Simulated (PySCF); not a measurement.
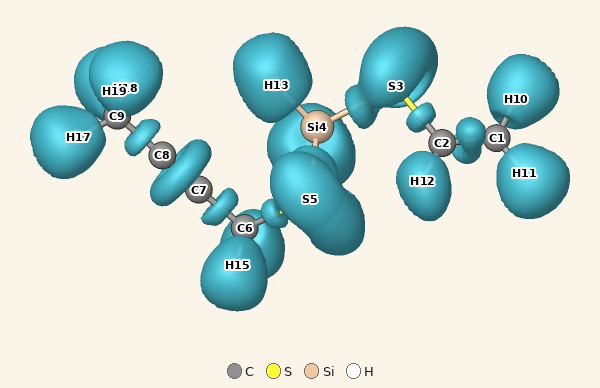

C6H10S2Si (SMILES C=CS[SiH2]SCC#CC). Isosurface of the electron localisation function at 0.8 (cyan), seen at a tilt. Only the valence region is drawn (cores and ρ < 0.01 e/Å³ removed).

Geometry: GFN2-xTB.

All numbers below come from PBE0/pcSseg-1, SCF density, gas phase, non-relativistic (PySCF 2.14.0).

```xyz
19

C     4.8754    0.6285   -0.0809
C     3.5759    0.4183    0.0153
S     2.3925    1.7234   -0.1209
Si    0.5855    0.6880   -0.6293
S     0.4830   -1.1677    0.4250
C    -1.0130   -1.8810   -0.3834
C    -2.1695   -1.0424   -0.2290
C    -3.0938   -0.2954   -0.0659
C    -4.2348    0.5739    0.1053
H     5.2758    1.6086   -0.2723
H     5.5776   -0.1787    0.0359
H     3.1510   -0.5527    0.2161
H    -0.4761    1.5908   -0.2295
H     0.5776    0.3822   -2.0560
H    -1.1583   -2.8438    0.1076
H    -0.7735   -2.0361   -1.4364
H    -5.1456   -0.0182    0.1884
H    -4.1147    1.1659    1.0121
H    -4.3248    1.2456   -0.7479
```

Q: What do the ELF domains correspond to?

A: The surface consists of four regions between bonded C–C atoms (shared pairs), two regions between bonded C–S atoms (shared pairs), ten regions around hydrogen nuclei and two regions on S in which the atom's valence shell and bonds are merged.

Values along some short contacts:
C–C (1.20 Å): the ELF peaks at about 0.85 between the atoms (a multiple bond). C–S (1.77 Å): the ELF peaks at about 0.90 between the atoms (a shared electron pair).

The PBE0/pcSseg-1 NMR shielding run behind this (19 atoms in its input) took 64 s (wall time) on one thread of Arm Neoverse V1, with a peak memory of 0.99 GiB. The host was shared with other jobs.
